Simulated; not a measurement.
**LiSb7: one candidate of a structure search**

Aim: relax a trial structure of LiSb7 and see where it ends.

Method: DFT PBE, scalar-relativistic, plane waves, PAW.

## 1. Starting point

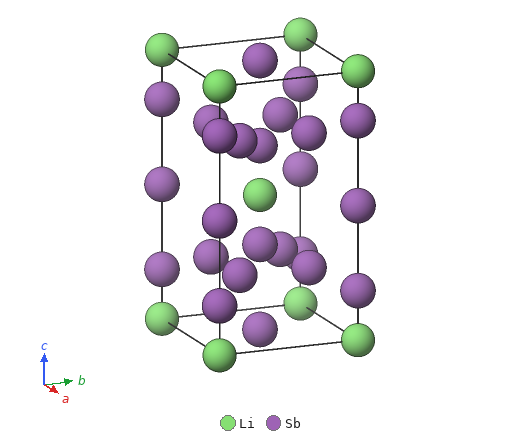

The starting structure, seen slightly off an axis (lithium green, antimony purple). Atoms on the faces are drawn again on the opposite ones. The cell drawn here is the conventional one.

As a file:

```cif
data_structure
_symmetry_space_group_name_H-M 'P 1'
_symmetry_Int_Tables_number 1
_cell_length_a 7.5391
_cell_length_b 7.5391
_cell_length_c 7.5391
_cell_angle_alpha 129.320
_cell_angle_beta 129.320
_cell_angle_gamma 74.496
_cell_volume 249.92
loop_
_atom_site_label
_atom_site_type_symbol
_atom_site_fract_x
_atom_site_fract_y
_atom_site_fract_z
_atom_site_occupancy
Li1 Li 0.00000 0.00000 0.00000 1
Sb1 Sb 0.50000 0.50000 0.50000 1
Sb2 Sb 0.00000 0.00000 0.50000 1
Sb3 Sb 0.50000 0.00000 0.00000 1
Sb4 Sb 0.00000 0.50000 0.00000 1
Sb5 Sb 0.18385 0.18385 0.00000 1
Sb6 Sb 0.81615 0.81615 0.00000 1
Sb7 Sb 0.50000 0.50000 0.00000 1
```

The cell is invented: random cell by space group and Wyckoff sites (I4/mmm, No. 139). Its size is a rough estimate.

## 2. The guess as it stands, on a coarse mesh

Input file input.yaml:

```yaml
crystal:
  lattice:
    - [-3.22665552, 3.22665552, 6.00127393]
    - [3.22665552, -3.22665552, 6.00127393]
    - [3.22665552, 3.22665552, -6.00127393]
  atoms:
    - { symbol: Li, position: [0.0, 0.0, 0.0] }
    - { symbol: Sb, position: [0.5, 0.5, 0.5] }
    - { symbol: Sb, position: [0.0, 0.0, 0.5] }
    - { symbol: Sb, position: [0.5, 0.0, 0.0] }
    - { symbol: Sb, position: [0.0, 0.5, 0.0] }
    - { symbol: Sb, position: [0.18385075, 0.18385075, 0.0] }
    - { symbol: Sb, position: [0.81614925, 0.81614925, 0.0] }
    - { symbol: Sb, position: [0.5, 0.5, 0.0] }
basis:
  ecutwfc: 420
kpoints:
  mp_grid: { grid: [4, 4, 4] }
hamiltonian:
  xc: pbe
scf:
  occupations: { method: gaussian, width: 0.1 }
  lower_state_search: "off"
output:
  forces: true
  stress: true
  eigenvalues: true
```

Command:

```sh
$ dft run input.yaml --threads 1 --pin off --max-ram 2560MiB --backend cpu --events-out ev --progress --plain --runs-dir out
```

Standard output, cut to the lines that bear on the results:

```text
Warning: RAYON_NUM_THREADS=1 ignored (pool sized by the plan → 1); use --threads N
[...]
Pseudopotentials: kind: paw
Pseudopotential: Li, paw, valence charge 3, recommended cutoff 420 eV (normal), Li.paw
Pseudopotential: Sb, paw, valence charge 15, recommended cutoff 420 eV (normal), Sb.paw
Functional definition: PBE
[...]
Crystal: 8 atoms, lattice volume = 249.924 Å³
Basis set: ecut = 420 eV, 4901 PW (Γ), exchange–correlation on 108×108×108 points (8 copies of the dense FFT grid, shifted against one another)
Bands: 65, of which v1, the nominal top of the filled ones, is band 54 counted from 1 (53 counted from 0)
Symmetry: 16 space group operations
Space group: I4/mmm (ITA 139), of the structure as read, at distance tolerance 6.3e-5 Å
[...]
Entropy (-TS):   -0.020512 eV (-2.564 meV/atom)
Fermi energy:    8.106956 eV
[...]
--- Forces (eV/Å), atoms counted from 1 ---
  atom   1  Li    -0.00000000     0.00000000     0.00000000
  atom   2  Sb     0.00000000     0.00000000     0.00000000
  atom   3  Sb     0.00000000     0.00000000     0.00000000
  atom   4  Sb     0.00000000    -0.00000000     0.00000000
  atom   5  Sb     0.00000000    -0.00000000     0.00000000
  atom   6  Sb    -0.00000000     0.00000000    -6.17730340
  atom   7  Sb     0.00000000     0.00000000     6.17730340
  atom   8  Sb     0.00000000     0.00000000    -0.00000000
[...]
--- Stress (GPa, compression-positive) ---
       36.966870       0.000000       0.000000
        0.000000      36.966870      -0.000000
       -0.000000       0.000000      15.044521
  P = ⅓ Tr σ = 29.6594 GPa (296.594 kbar)
--- Band table (eV; the first three rows and the last of 13) ---
[...]
```

Run time: 14 s. Hardware: 1 thread of Arm Neoverse V1, shared host; peak memory 0.57 GiB.

The probe gives pressure 29.7 GPa, largest force 6.18 eV/Å, gap on this mesh none (metal). A guess like this is first relaxed loosely on the coarse mesh.

## 3. A loose first relaxation

input.yaml: that of step 2 with these lines changed.

```diff
@@ -27 +27,6 @@
   eigenvalues: true
+relax:
+  adjacent_minimum: "off"
+  f_tol: 0.04
+  max_steps: 70
+  cell: { stress_tol: 0.4 }
```

Command:

```sh
$ dft run input.yaml --threads 1 --pin off --max-ram 2560MiB --backend cpu --events-out ev --progress --plain --runs-dir out
```

Standard output:

```text
Warning: RAYON_NUM_THREADS=1 ignored (pool sized by the plan → 1); use --threads N
Engine: dft, aarch64-unknown-linux-gnu
[... 4 set-up lines as earlier in the session ...]
  parameter kappa = 0.804
  parameter beta = 0.06672455060314922
  exchange = pbe_x(kappa = kappa, mu = beta*pi^2/3)
  correlation = pbe_c(beta = beta)
Crystal: 8 atoms, lattice volume = 249.924 Å³
Basis set: ecut = 420 eV, 4901 PW (Γ), exchange–correlation on 108×108×108 points (8 copies of the dense FFT grid, shifted against one another)
Bands: 65, of which v1, the nominal top of the filled ones, is band 54 counted from 1 (53 counted from 0)
[... 2 set-up lines as earlier in the session ...]
k-points: 13 of 64
Non-local potential: Li, projectors of the file, l = 0: 3, l = 1: 2, l = 2: 1
Non-local potential: Sb, projectors of the file, l = 0: 2, l = 1: 2, l = 2: 2, l = 3: 2
PAW form: soft (Blöchl's): semilocal exchange-correlation on the pseudo side does not see the compensation charge
PAW one-centre angular grid: Li, 110 points (default); XC on 64 Gauss nodes
PAW one-centre angular grid: Sb, 590 points (default); XC on 64 Gauss nodes
Initial density: superposition of atomic densities (neutral atoms: chi_scale 0, normalization atom), corrected by the library's trained network
Initial wavefunctions: pseudopotential atomic-orbital guess
Functional: x = pbe(κ = 0.804, μ = 0.2195149727645171), c = pbe(β = 0.06672455060314922)
SCF iter   1: F=—  HF=-45579.751038 eV  |F-HF|=—  |Δ(HF+E_count)|=         —  Δρ=6.90e-3  dr2=4.36e-1  ethr=1.77e-3  ⟨swp⟩=10.6  Hψ=4309  notcnv=0  defer=2
preconditioner: auto → LDOS  [metal: Δε(μ)=0.019 eV  Ē_g=8.282 eV  σ=0.100 eV  W_gap=0.11  n_scr=60 (ndim 8)  ℏωp=14.1 eV  f_vac=0.153  D(μ)=5.55/eV (n_scr^D=34)  β→1.0]
SCF iter   2: F=—  HF=-45579.681836 eV  |F-HF|=—  |Δ(HF+E_count)|=   6.92e-2  Δρ=2.28e-3  dr2=2.88e-2  ethr=4.04e-4  ⟨swp⟩=2.0  Hψ=1105  notcnv=0  defer=41
SCF iter   3: F=—  HF=-45579.681457 eV  |F-HF|=—  |Δ(HF+E_count)|=   3.79e-4  Δρ=1.67e-3  dr2=7.69e-3  ethr=2.67e-5  ⟨swp⟩=2.0  Hψ=1518  notcnv=0  defer=41
SCF iter   4: F=—  HF=-45579.678371 eV  |F-HF|=—  |Δ(HF+E_count)|=   3.09e-3  Δρ=3.00e-4  dr2=3.35e-4  ethr=7.12e-6  ⟨swp⟩=2.0  Hψ=1477  notcnv=0  defer=41
SCF iter   5: F=—  HF=-45579.678311 eV  |F-HF|=—  |Δ(HF+E_count)|=   6.01e-5  Δρ=6.26e-5  dr2=1.36e-5  ethr=3.10e-7  ⟨swp⟩=2.0  Hψ=1483  notcnv=0  defer=41
SCF iter   6: F=—  HF=-45579.678266 eV  |F-HF|=—  |Δ(HF+E_count)|=   4.47e-5  Δρ=1.42e-5  dr2=4.89e-7  ethr=1.26e-8  ⟨swp⟩=2.0  Hψ=1404  notcnv=0  defer=41
SCF iter   7: F=-45579.678266 eV  HF=-45579.678266 eV  |F-HF|=1.48e-8  |Δ(HF+E_count)|=   1.56e-7  Δρ=3.21e-6  dr2=2.82e-8  ethr=9.26e-11  ⟨swp⟩=13.0  Hψ=4313  notcnv=0
SCF 1 converged in 7 iterations: F = -45579.678266 eV  dr2 = 2.82e-8
relax step   1: F+E_penalty+E_count = -45579.67826643 eV  Δ(F+E_penalty+E_count) = +0.000e0 eV  max|allowed force component| = 6.177e0 eV/Å  Δτ_max = 0.0000 Å  P = +29.659 GPa  Ω = 249.924 Å³  (7 SCF iters, dr2 threshold 1.00e-7 eV, accepted)
[... from here on, the SCF cycles and remarks between the steps are left out ...]
relax step   2: F+E_penalty+E_count = -45585.17374865 eV  Δ(F+E_penalty+E_count) = -5.495e0 eV  max|allowed force component| = 1.295e0 eV/Å  Δτ_max = 0.1393 Å  P = +14.745 GPa  Ω = 281.020 Å³  energy of the carried Pulay correction = -7.012e-3 eV  (6 SCF iters, dr2 threshold 8.00e-7 eV, accepted)
relax step   3: F+E_penalty+E_count = -45587.62899992 eV  Δ(F+E_penalty+E_count) = -2.455e0 eV  max|allowed force component| = 4.511e-1 eV/Å  Δτ_max = 0.0535 Å  P = +6.427 GPa  Ω = 319.199 Å³  energy of the carried Pulay correction = -1.458e-2 eV  (7 SCF iters, dr2 threshold 8.00e-7 eV, accepted)
relax step   4: F+E_penalty+E_count = -45588.61103507 eV  Δ(F+E_penalty+E_count) = -9.820e-1 eV  max|allowed force component| = 4.041e-1 eV/Å  Δτ_max = 0.0241 Å  P = +1.692 GPa  Ω = 357.776 Å³  energy of the carried Pulay correction = -2.128e-2 eV  (7 SCF iters, dr2 threshold 8.00e-7 eV, accepted)
relax step   5: F+E_penalty+E_count = -45588.76635759 eV  Δ(F+E_penalty+E_count) = -1.553e-1 eV  max|allowed force component| = 2.200e-2 eV/Å  Δτ_max = 0.0063 Å  P = +0.071 GPa  Ω = 375.182 Å³  energy of the carried Pulay correction = -2.404e-2 eV  (6 SCF iters, dr2 threshold 8.00e-7 eV, accepted)
relax step   6: F+E_penalty+E_count = -45588.76945902 eV  Δ(F+E_penalty+E_count) = -3.101e-3 eV  max|allowed force component| = 1.843e-2 eV/Å  Δτ_max = 0.0114 Å  P = -0.130 GPa  Ω = 376.824 Å³  energy of the carried Pulay correction = -2.430e-2 eV  (7 SCF iters, accepted)
relax step   7: F+E_penalty+E_count = -45589.01233541 eV  Δ(F+E_penalty+E_count) = -2.429e-1 eV  max|allowed force component| = 1.274e-2 eV/Å  Δτ_max = 0.0000 Å  P = +1.118 GPa  Ω = 376.824 Å³  stress off target by 1.77e0 GPa  SCF on the basis re-selected at this cell (its energy is not comparable with the rows above)  (6 SCF iters)
relax step   8: F+E_penalty+E_count = -45589.13109975 eV  Δ(F+E_penalty+E_count) = -1.188e-1 eV  max|allowed force component| = 6.402e-2 eV/Å  Δτ_max = 0.0471 Å  P = +0.420 GPa  Ω = 387.492 Å³  energy of the carried Pulay correction = -1.238e-3 eV  (6 SCF iters, dr2 threshold 8.00e-7 eV, accepted)
relax step   9: F+E_penalty+E_count = -45589.25394956 eV  Δ(F+E_penalty+E_count) = -1.228e-1 eV  max|allowed force component| = 3.226e-2 eV/Å  Δτ_max = 0.0502 Å  P = -0.087 GPa  Ω = 395.178 Å³  energy of the carried Pulay correction = -2.164e-3 eV  (6 SCF iters, dr2 threshold 8.00e-7 eV, accepted)
relax step  10: F+E_penalty+E_count = -45589.41727961 eV  Δ(F+E_penalty+E_count) = -1.633e-1 eV  max|allowed force component| = 5.865e-2 eV/Å  Δτ_max = 0.0593 Å  P = -0.513 GPa  Ω = 398.094 Å³  energy of the carried Pulay correction = -2.470e-3 eV  (7 SCF iters, dr2 threshold 8.00e-7 eV, accepted)
relax step  11: F+E_penalty+E_count = -45589.63316410 eV  Δ(F+E_penalty+E_count) = -2.159e-1 eV  max|allowed force component| = 1.389e-1 eV/Å  Δτ_max = 0.0628 Å  P = -0.913 GPa  Ω = 396.453 Å³  energy of the carried Pulay correction = -2.142e-3 eV  (7 SCF iters, dr2 threshold 8.00e-7 eV, accepted)
relax step  12: F+E_penalty+E_count = -45589.89514559 eV  Δ(F+E_penalty+E_count) = -2.620e-1 eV  max|allowed force component| = 2.384e-1 eV/Å  Δτ_max = 0.0619 Å  P = -1.333 GPa  Ω = 390.625 Å³  energy of the carried Pulay correction = -1.253e-3 eV  (8 SCF iters, dr2 threshold 8.00e-7 eV, accepted)
relax step  13: F+E_penalty+E_count = -45590.35269503 eV  Δ(F+E_penalty+E_count) = -4.575e-1 eV  max|allowed force component| = 2.075e-1 eV/Å  Δτ_max = 0.0447 Å  P = -0.850 GPa  Ω = 366.386 Å³  energy of the carried Pulay correction = +1.740e-3 eV  (9 SCF iters, dr2 threshold 8.00e-7 eV, accepted)
relax step  14: F+E_penalty+E_count = -45590.65059793 eV  Δ(F+E_penalty+E_count) = -2.979e-1 eV  max|allowed force component| = 8.600e-1 eV/Å  Δτ_max = 0.1200 Å  P = -0.786 GPa  Ω = 341.408 Å³  energy of the carried Pulay correction = +4.242e-3 eV  (8 SCF iters, dr2 threshold 8.00e-7 eV, accepted)
relax step  15: F+E_penalty+E_count = -45590.51341432 eV  Δ(F+E_penalty+E_count) = +1.372e-1 eV  max|allowed force component| = 8.666e-1 eV/Å  Δτ_max = 0.0660 Å  P = +0.330 GPa  Ω = 327.555 Å³  energy of the carried Pulay correction = +5.444e-3 eV  (8 SCF iters, dr2 threshold 8.00e-7 eV, rejected (line search))
relax step  16: F+E_penalty+E_count = -45590.65875699 eV  Δ(F+E_penalty+E_count) = -8.159e-3 eV  max|allowed force component| = 4.620e-1 eV/Å  Δτ_max = 0.0580 Å  P = +1.365 GPa  Ω = 328.445 Å³  energy of the carried Pulay correction = +5.230e-3 eV  (10 SCF iters, accepted)
relax step  17: F+E_penalty+E_count = -45590.72642573 eV  Δ(F+E_penalty+E_count) = -6.767e-2 eV  max|allowed force component| = 3.217e-3 eV/Å  Δτ_max = 0.0203 Å  P = +0.111 GPa  Ω = 335.092 Å³  energy of the carried Pulay correction = +4.764e-3 eV  (6 SCF iters, dr2 threshold 8.00e-7 eV, accepted)
relax step  18: F+E_penalty+E_count = -45590.72914462 eV  Δ(F+E_penalty+E_count) = -2.719e-3 eV  max|allowed force component| = 2.703e-3 eV/Å  Δτ_max = 0.0030 Å  P = -0.054 GPa  Ω = 334.792 Å³  energy of the carried Pulay correction = +4.807e-3 eV  (6 SCF iters, dr2 threshold 6.30e-7 eV, accepted)
relax step  19: F+E_penalty+E_count = -45591.07285744 eV  Δ(F+E_penalty+E_count) = -3.437e-1 eV  max|allowed force component| = 5.703e-3 eV/Å  Δτ_max = 0.0000 Å  P = +1.350 GPa  Ω = 334.792 Å³  stress off target by 3.80e0 GPa  SCF on the basis re-selected at this cell (its energy is not comparable with the rows above)  (8 SCF iters)
relax step  20: F+E_penalty+E_count = -45591.27412219 eV  Δ(F+E_penalty+E_count) = -2.013e-1 eV  max|allowed force component| = 1.036e-2 eV/Å  Δτ_max = 0.0016 Å  P = +0.755 GPa  Ω = 341.939 Å³  energy of the carried Pulay correction = -9.147e-4 eV  (7 SCF iters, dr2 threshold 8.00e-7 eV, accepted)
relax step  21: F+E_penalty+E_count = -45591.36583407 eV  Δ(F+E_penalty+E_count) = -9.171e-2 eV  max|allowed force component| = 8.094e-2 eV/Å  Δτ_max = 0.0026 Å  P = +0.302 GPa  Ω = 348.950 Å³  energy of the carried Pulay correction = -1.793e-3 eV  (7 SCF iters, dr2 threshold 8.00e-7 eV, accepted)
relax step  22: F+E_penalty+E_count = -45591.37777735 eV  Δ(F+E_penalty+E_count) = -1.194e-2 eV  max|allowed force component| = 9.542e-2 eV/Å  Δτ_max = 0.0259 Å  P = -0.021 GPa  Ω = 357.611 Å³  energy of the carried Pulay correction = -2.856e-3 eV  (7 SCF iters, dr2 threshold 8.00e-7 eV, accepted)
relax step  23: F+E_penalty+E_count = -45591.38046964 eV  Δ(F+E_penalty+E_count) = -2.692e-3 eV  max|allowed force component| = 7.758e-3 eV/Å  Δτ_max = 0.0107 Å  P = -0.018 GPa  Ω = 355.857 Å³  energy of the carried Pulay correction = -2.643e-3 eV  (6 SCF iters, dr2 threshold 5.69e-7 eV, accepted)
relax step  24: F+E_penalty+E_count = -45591.38346533 eV  Δ(F+E_penalty+E_count) = -2.996e-3 eV  max|allowed force component| = 8.281e-3 eV/Å  Δτ_max = 0.0000 Å  P = -0.011 GPa  Ω = 355.857 Å³  stress off target by 1.12e-2 GPa  SCF on the basis re-selected at this cell (its energy is not comparable with the rows above)  (6 SCF iters)
basis re-selected at this cell: Δ(F+E_penalty+E_count) = -2.996e-3 eV, ΔP = +0.007 GPa vs the last step (what re-selecting the basis moved, of the pressure what is left beyond the Pulay correction that the steps carried, after the strain that the cell walked since its last selection, with what the two solves' SCF thresholds leave and, on support functions, any second-order correction that the steps lacked; it is no measure of the basis error at this ecutwfc). This SCF's stress stands 1.12e-2 GPa from its target on what of the cell is left free (relax.cell.stress_tol is 4.00e-1 GPa) and its largest allowed force component is 8.28e-3 eV/Å (relax.f_tol is 4.00e-2 eV/Å): within both
SCF converged after 6 iterations
Free energy (F): -45591.383465 eV
Harris-Foulkes:  -45591.383465 eV  (|F-HF|=2.18e-11)
Internal energy: -45591.313906 eV  (E = F + TS)
E sigma→0 (E₀):  -45591.348686 eV
Entropy (-TS):   -0.069559 eV (-8.695 meV/atom)
Fermi energy:    4.017870 eV
--- Per-component energies (eV) ---
  E_band       = -1831.937417
  E_kinetic    = 1463.433297
  E_local      = -18372.924492  (includes V_loc(G=0)·N_el)
  E_nonlocal   = 2500.246254
  E_hartree    = 8362.865289
  E_xc         = -973.342268
  E_vxc        = -678.465643  (∫ρ·V_xc dr)
  E_paw        = -32046.312248  (= ΣΔE_a)
  E_vpaw       = -3469.958430  (= ΣTr[D̂ρ^β])
  E_aug_tail   = 0.000003  (compensation charges beyond the density's cutoff)
  E_ewald      = -6525.279741
  E_smearing   = -0.069559  (= −TS)
  E_closure    = -0.000000  (closes the sum)
  Σ components = -45591.383465   (vs F -45591.383465, Δ=0.00e0)
--- Forces (eV/Å), atoms counted from 1 ---
  atom   1  Li     0.00000000     0.00000000     0.00000000
  atom   2  Sb    -0.00000000    -0.00000000    -0.00000000
  atom   3  Sb    -0.00000000     0.00000000     0.00000000
  atom   4  Sb     0.00000000    -0.00000000     0.00000000
  atom   5  Sb     0.00000000     0.00000000     0.00000000
  atom   6  Sb    -0.00000000     0.00000000     0.00828092
  atom   7  Sb     0.00000000     0.00000000    -0.00828092
  atom   8  Sb     0.00000000     0.00000000     0.00000000
  max |Σ_I F_I| component: 1.73e-18 eV/Å
--- Stress (GPa, compression-positive) ---
       -0.011166      -0.000000       0.000000
       -0.000000      -0.011166       0.000000
        0.000000       0.000000      -0.010576
  P = ⅓ Tr σ = -0.0110 GPa (-0.110 kbar)
--- Band table (eV; the first three rows and the last of 13) ---
  k-point 0: bands = ["-42.8318", "-24.9612", "-24.8854", "-24.8836", "-24.8836", "-24.8500", "-24.8443", "-24.8443", "-24.7932", "-24.7924", "-24.7814", "-24.7736", "-24.7736", "-24.7354", "-24.7315", "-24.7258", "-24.7258", "-24.7214", "-24.7079", "-24.7079", "-24.6852", "-24.6852", "-24.6818", "-24.6703", "-24.6701", "-24.6093", "-24.6017", "-24.6011", "-24.5986", "-24.5861", "-24.5734", "-24.5734", "-24.5680", "-24.5594", "-24.5498", "-24.5498", "-7.9682", "-5.2573", "-4.6383", "-4.6383", "-4.0557", "-3.6547", "-1.3185", "-0.8412", "-0.6734", "0.6918", "0.6918", "1.3892", "2.4358", "2.4358", "3.0077", "3.9026", "4.0145", "4.0145", "4.1228", "4.1228", "5.7099", "6.5149", "6.6091", "6.6091", "7.2085", "7.4248", "7.7809", "8.1998", "8.8593"]
[... 3 lines left out ...]
--- Relaxed structure (21 steps of the walk, 20 accepted, 3 SCFs on fresh bases) ---
  F+E_penalty+E_count = -45591.38346533 eV   max|allowed force component| = 8.281e-3 eV/Å   (the final SCF, on the basis selected at the relaxed cell)
  cell:  # Å, volume = 355.8571 Å³
    - [-3.0070523425037603, 3.0070523425037607, 9.83860840723962]
    - [3.0070523425037603, -3.0070523425037607, 9.83860840723962]
    - [3.0070523425037603, 3.0070523425037607, -9.83860840723962]
  atoms:
    - { symbol: Li, position: [-5.148867103261328e-19, -5.148867103261317e-19, 1.025496070933743e-33] }
    - { symbol: Sb, position: [0.5, 0.5, 0.5] }
    - { symbol: Sb, position: [0.0, 0.0, 0.5] }
    - { symbol: Sb, position: [0.5, 0.0, 0.0] }
    - { symbol: Sb, position: [0.0, 0.5, 0.0] }
    - { symbol: Sb, position: [0.13566354947283463, 0.13566354947283463, 5.631368237913788e-35] }
    - { symbol: Sb, position: [0.8643364505271653, 0.8643364505271653, 2.063155398555364e-35] }
    - { symbol: Sb, position: [0.5, 0.5, 1.1073795540118816e-33] }
```

Run time: 9.4 min. Hardware: 1 thread of Arm Neoverse V1, shared host; peak memory 0.81 GiB.

The steps of the relaxation:

```csv
step,energy from step 1 (eV/cell),largest force component (eV/Å),pressure (GPa),volume (Å³)
1,0.0000,6.1773,29.66,249.92
2,-5.4955,1.2953,14.74,281.02
3,-7.9507,0.4511,6.43,319.20
4,-8.9328,0.4041,1.69,357.78
5,-9.0881,0.0220,0.07,375.18
6,-9.0912,0.0184,-0.13,376.82
7,-9.3341,0.0127,1.12,376.82
8,-9.4528,0.0640,0.42,387.49
9,-9.5757,0.0323,-0.09,395.18
10,-9.7390,0.0587,-0.51,398.09
11,-9.9549,0.1389,-0.91,396.45
12,-10.2169,0.2384,-1.33,390.63
13,-10.6744,0.2075,-0.85,366.39
14,-10.9723,0.8600,-0.79,341.41
15,-10.8351,0.8666,0.33,327.56
16,-10.9805,0.4620,1.36,328.44
17,-11.0482,0.0032,0.11,335.09
18,-11.0509,0.0027,-0.05,334.79
19,-11.3946,0.0057,1.35,334.79
20,-11.5959,0.0104,0.76,341.94
21,-11.6876,0.0809,0.30,348.95
22,-11.6995,0.0954,-0.02,357.61
23,-11.7022,0.0078,-0.02,355.86
24,-11.7052,0.0083,-0.01,355.86
```

Step 1 is the start. Steps 7, 19, 24 each repeat the geometry before them on a plane-wave basis chosen anew, so the energy can jump there without any move. Step 15 was tried and not accepted.

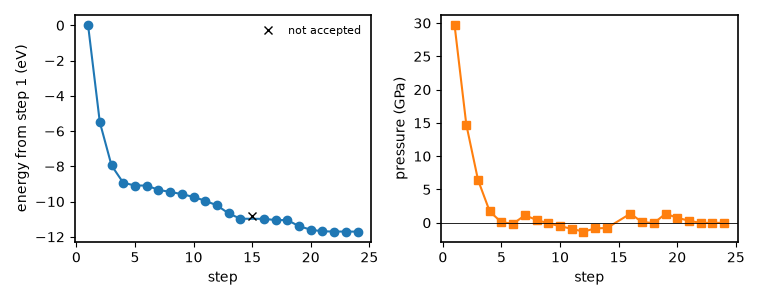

Energy and pressure along the relaxation.

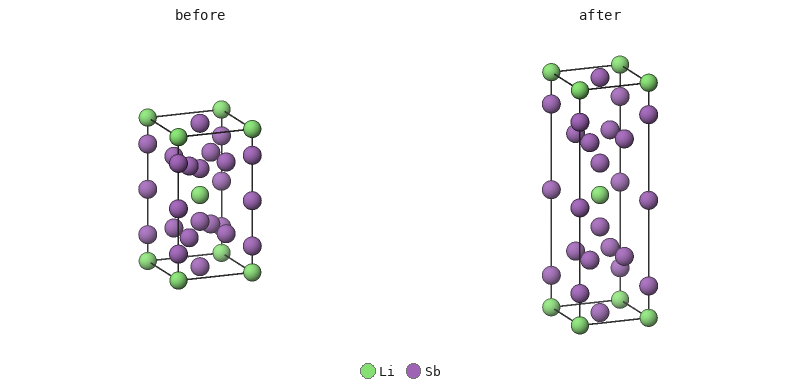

The structure before (left) and after (right) the relaxation, drawn at the same scale.

Lengths and angles in the start's conventional setting:

|  | before | after | change |
| --- | --- | --- | --- |
| a (Å) | 6.453 | 6.014 | -6.8 % |
| b (Å) | 6.453 | 6.014 | -6.8 % |
| c (Å) | 12.003 | 19.677 | +63.9 % |
| volume (Å³/atom) | 31.24 | 44.48 | +42.4 % |
| shortest distance (Å) | 2.207 | 2.669 | +21.0 % |
| space group (0.01 Å) | I4/mmm | I4/mmm | same |

The run keeps the 16 symmetry operations of the start, so it could not have lowered the symmetry.

(Continued in part 2 of 3.)
